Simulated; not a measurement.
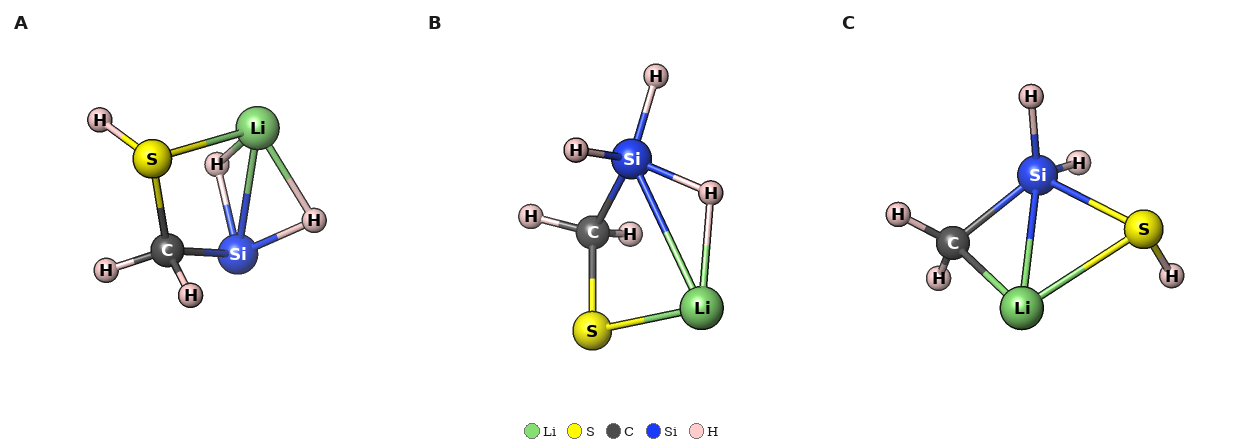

3 stationary structures of one formula. Geometries: PBE0-D4/def2-TZVP. Electronic energies: RHF-CCSD(T) (frozen core)/def2-TZVPP, without zero-point energy. No frequency run is at hand to confirm each as a minimum. Each is one conformer, not always the lowest.

### Rank them by energy, lowest first.

C is lowest; B lies 2.8 kcal/mol above it, A lies 25.3 kcal/mol above it.

Time and hardware: 3 timed runs behind this (CCSD(T)/def2-TZVPP; inputs of 9 atoms) took 19 to 20 s of wall time each, on 2 threads of Intel Xeon 6975P-C. The hosts were shared, and the program was a development build.
